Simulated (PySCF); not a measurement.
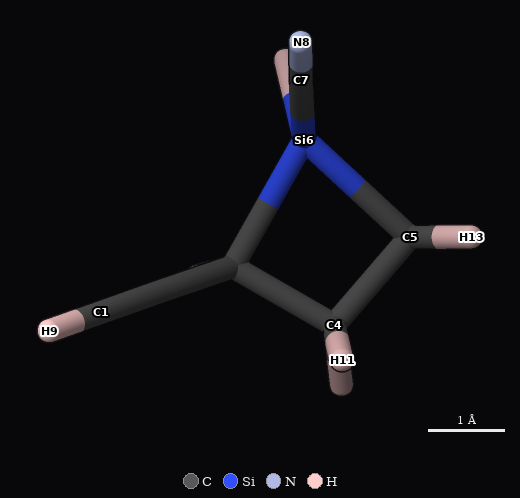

**Figure 1.** The structure as given in the input (stick view, seen at a tilt; atoms are numbered from 1 in the order of the input).

## Run report: C$_{6}$H$_{7}$NSi, NMR shielding calculation

- system: C$_{6}$H$_{7}$NSi
- method: GIAO PBE0/pcSseg-1 NMR shielding, non-relativistic, gas phase (PySCF 2.14.0)

The geometry comes from this level: GFN2-xTB. Figures and captions count atoms from 1; the log counts them from 0 in places.

### The input
```
{"job": {"kind": "nmr", "xc": "PBE0", "basis": "pcSseg-1"}, "charge": 0, "multiplicity": 1}
C     -2.426917     1.125068     1.200882
C     -1.704530     0.606133     0.398526
C     -0.808289    -0.026729    -0.527139
C     -0.213011    -1.376079    -0.045462
C      1.274247    -1.164045    -0.401265
Si     0.971646     0.688441    -0.758329
C      1.530283     1.801730     0.629950
N      1.889687     2.482855     1.477816
H     -3.070327     1.580256     1.892278
H     -1.319230    -0.141627    -1.487122
H     -0.348655    -1.486580     1.029693
H     -0.661281    -2.238974    -0.536657
H      1.957911    -1.424169     0.403592
H      1.572530    -1.736408    -1.277916
H      1.351523     1.318115    -2.020758
```

The first line tells a small driver script what to run in PySCF; the rest is the geometry in Å.

Hardware: 1 CPU thread, shared host.

Command:
```bash
OMP_NUM_THREADS=1 python <driver script> task.json out
```

### What the program printed
```
coarse grid: 13544 points
cycle   1  E = -576.3562097315  dE =  1.038e+00  |g| = 5.398e-01  |ddm| = 3.809e+00
cycle   2  E = -576.2461873071  dE =  1.100e-01  |g| = 8.781e-01  |ddm| = 1.275e+00
cycle   3  E = -576.4218400389  dE = -1.757e-01  |g| = 2.448e-01  |ddm| = 7.155e-01
cycle   4  E = -576.4347589618  dE = -1.292e-02  |g| = 4.340e-02  |ddm| = 1.794e-01
cycle   5  E = -576.4351305039  dE = -3.715e-04  |g| = 1.824e-02  |ddm| = 5.045e-02
cycle   6  E = -576.4352070728  dE = -7.657e-05  |g| = 6.559e-03  |ddm| = 1.983e-02
cycle   7  E = -576.4352168877  dE = -9.815e-06  |g| = 2.389e-03  |ddm| = 6.156e-03
final grid: 127776 points
cycle   8  E = -576.4843577477  dE = -2.641e-05  |g| = 8.251e-03  |ddm| = 4.260e-02
cycle   9  E = -576.4843410188  dE =  1.673e-05  |g| = 1.169e-02  |ddm| = 1.670e-02
cycle  10  E = -576.4843737721  dE = -3.275e-05  |g| = 2.270e-03  |ddm| = 1.008e-02
cycle  11  E = -576.4843750104  dE = -1.238e-06  |g| = 5.212e-04  |ddm| = 1.965e-03
cycle  12  E = -576.4843750719  dE = -6.149e-08  |g| = 1.605e-04  |ddm| = 5.201e-04
cycle  13  E = -576.4843750759  dE = -3.945e-09  |g| = 9.324e-05  |ddm| = 1.478e-04
cycle  14  E = -576.4843750778  dE = -1.910e-09  |g| = 1.815e-05  |ddm| = 6.628e-05
cycle  15  E = -576.4843750779  dE = -7.822e-11  |g| = 2.630e-06  |ddm| = 2.101e-05
```

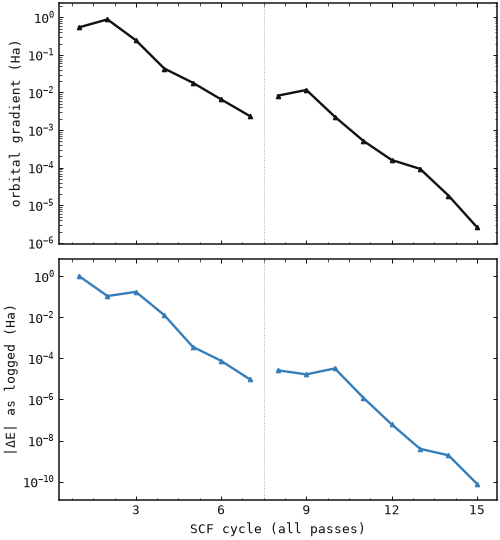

**Figure 2.** Convergence of the self-consistent field: orbital gradient and size of the energy change against the SCF cycle. The dotted line marks the change from a coarse to the final integration grid. The first 7 cycles use a coarse grid, the final grid takes over at cycle 8, and the field converges after 15 cycles in all.

```
converged SCF energy = -576.4843750779

GIAO shielding tensors (ppm)
atom      isotropic    diamagn.    paramagn.     s11        s22        s33       span
  0 C      107.723     258.791    -151.068     42.024     45.758    235.387    193.363
  1 C       99.650     256.466    -156.817     -4.453      4.625    298.777    303.230
  2 C      165.438     254.341     -88.903    143.115    172.170    181.028     37.913
  3 C      155.545     249.909     -94.364    135.340    151.819    179.474     44.134
  4 C      173.693     253.706     -80.013    152.326    175.622    193.131     40.805
  5 Si     380.725     877.930    -497.206    343.314    379.264    419.596     76.282
  6 C       63.427     261.776    -198.349    -49.845    -47.653    287.779    337.624
  7 N     -104.507     337.369    -441.876   -304.421   -294.938    285.837    590.258
  8 H       29.817      34.765      -4.948     24.875     25.176     39.401     14.526
  9 H       28.844      28.794       0.050     24.431     28.774     33.327      8.895
 10 H       29.156      31.471      -2.315     25.750     28.827     32.891      7.141
 11 H       28.938      30.462      -1.524     24.715     27.296     34.803     10.087
 12 H       29.965      29.939       0.026     26.520     26.720     36.656     10.136
 13 H       30.055      29.648       0.407     26.139     27.844     36.182     10.044
 14 H       26.540      26.905      -0.365     22.993     24.853     31.774      8.782
```

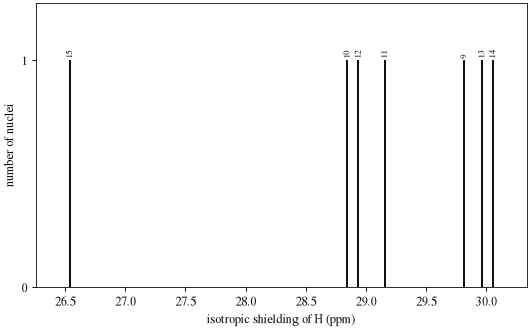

**Figure 3.** Isotropic shieldings of the hydrogen nuclei in this fixed geometry, labelled by atom number; shielding grows to the right, so chemical shift grows to the left. The least shielded is H15 (26.5 ppm), the most shielded H14 (30.1 ppm).

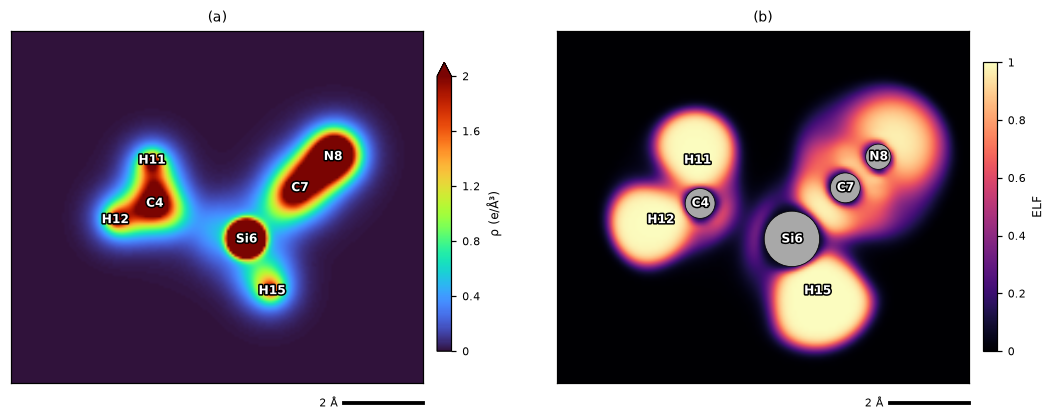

**Figure 4.** (a) electron density; (b) ELF on the plane of atoms H11, C4 and H12. Grey discs, where drawn, cover atomic cores. Atoms in the plane: C, Si, N and H. C–N (1.15 Å): ρ is about 3.6 e/Å³ halfway; the ELF peaks at about 0.85 between the atoms; a multiple bond by its length, whose ELF region spreads away from the axis. C–Si (1.87 Å): ρ is about 0.89 e/Å³ halfway; the ELF peaks at about 1 between the atoms (a shared electron pair).

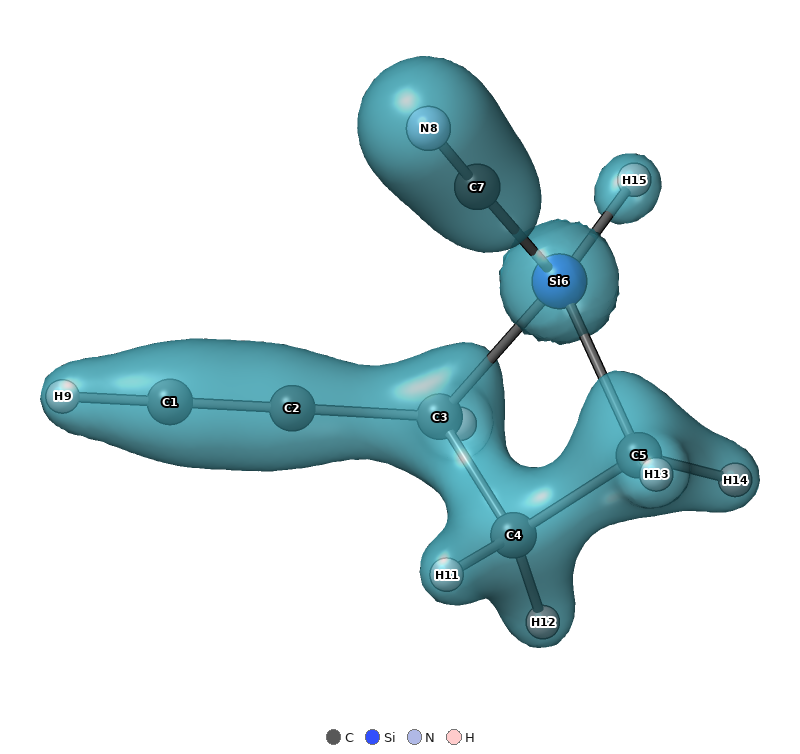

**Figure 5.** Isosurface of the total electron density at 1 e/Å³ (cyan), seen at a tilt. At this value the surface falls into four separate pieces. It is pinched off along the C–Si (1.87 Å) contacts. On the grid the lowest density along these lines, outside the cores, is 3.3 e/Å³ (C–N, 1.15 Å), 2.7 e/Å³ (C–C, 1.20 Å), 0.74 e/Å³ (C–Si, 1.87 Å) and 2 e/Å³ (C–H, 1.05 Å).

### Summary

| quantity | value |
| --- | --- |
| outcome | converged |
| total energy | −576.484375 hartree |
| HOMO | −7.45 eV |
| LUMO | −1.08 eV |
| dipole moment | 4.00 D |
| isotropic shielding, C | 63.4 to 173.7 ppm |
| isotropic shielding, Si | 380.7 ppm |
| isotropic shielding, N | −104.5 ppm |
| isotropic shielding, H | 26.5 to 30.1 ppm |
| wall time | 30 s |
| peak memory | 0.84 GiB |

Hardware: one thread of Arm Neoverse V1. The machine was shared with other jobs.
